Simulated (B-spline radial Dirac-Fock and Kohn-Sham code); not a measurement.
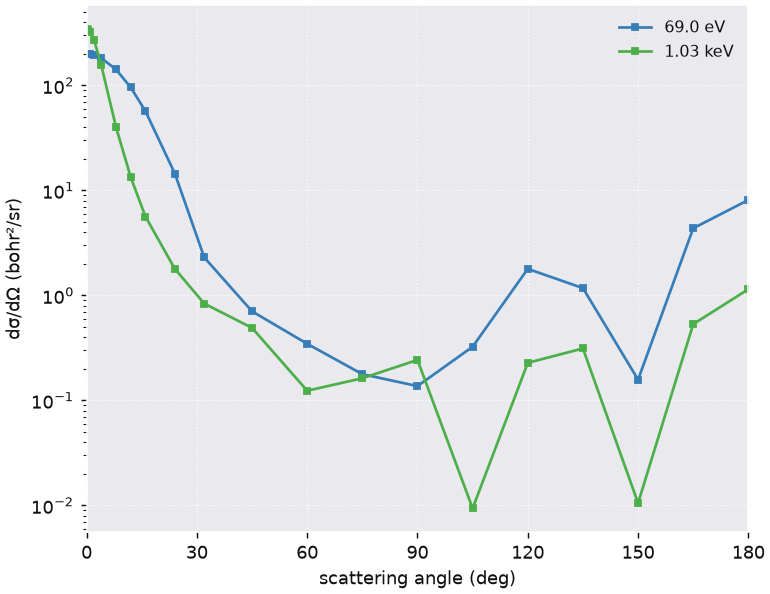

Figure. Differential cross section for elastic electron scattering against angle at 69.0 eV and 1.03 keV, computed at the marked angles. The figure is for the curium atom. Level of theory: Dirac partial waves in the static Dirac–Fock field with Furness–McCarthy exchange, no polarisation or absorption; calculated with a B-spline radial code.

Summarise the result.

At 69.0 eV the cross section is 198 bohr²/sr at 0°, 0.14 at 90° and 8.1 at 180°, with minima near 90° and 150°; the integral is 48.1 bohr². At 1.03 keV the cross section is 342 bohr²/sr at 0°, 0.24 at 90° and 1.1 at 180°, with minima near 60°, 105° and 150°; the integral is 13.8 bohr². The model is rough under about 200 eV.
